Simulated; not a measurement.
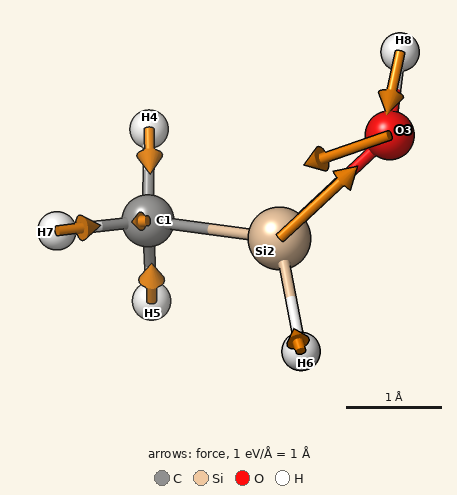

Starting geometry of CH₅OSi (charge +1) with the computed forces as orange arrows. A ball-and-stick model, seen at a tilt.

Method: RKS PBE0-D4/def2-TZVP.

Input
```yaml
crystal:
  periodic: [false, false, false]
  atoms:
    - {symbol: C, position_ang: [-1.129518, 0.555067, -0.892847]}
    - {symbol: Si, position_ang: [0.374015, 0.306851, 0.115620]}
    - {symbol: O, position_ang: [0.832487, -1.079447, 0.799399]}
    - {symbol: H, position_ang: [-1.736119, -0.364441, -1.011836]}
    - {symbol: H, position_ang: [-1.745296, 1.354967, -0.420003]}
    - {symbol: H, position_ang: [1.363712, 1.366035, 0.434755]}
    - {symbol: H, position_ang: [-0.824897, 0.938291, -1.894451]}
    - {symbol: H, position_ang: [0.374094, -1.944530, 0.762940]}
basis:
  gaussian: {orbitals: def2-TZVP}
total_charge: 1
hamiltonian: {xc: pbe0, dispersion: d4}
relax: {f_tol: 0.005, max_steps: 200}
```

Run as
```bash
dft run in.yaml --threads 2 --pin off --events-out ev --progress --plain --max-ram 4352MiB
```

What follows when this structure is relaxed?

It isn't relaxed: the largest force vector, on Si2, is 1.15 eV/Å. The final displacements follow the starting forces only in part (cosine between the two patterns 0.67). The atom that moves furthest after the best rigid fit is O3 (0.041 Å). Largest moves by element: O 0.041 Å, H 0.034 Å, C 0.017 Å, Si 0.006 Å. Some distances before and after: Si2–O3 1.612 → 1.574 Å, C1–Si2 1.827 → 1.810 Å, Si2–H6 1.484 → 1.467 Å, C1–H4 1.108 → 1.091 Å. The energy falls by 0.056 eV in 5 geometry steps. Largest force component: 0.99 eV/Å at the start, 0.0038 eV/Å at the end.

Run time: the PBE0-D4/def2-TZVP run behind this (8 atoms in its input) needed 4.6 s of wall time on 2 threads of AMD EPYC 9R45. The host was shared, so the time is rough. The program was a development build.
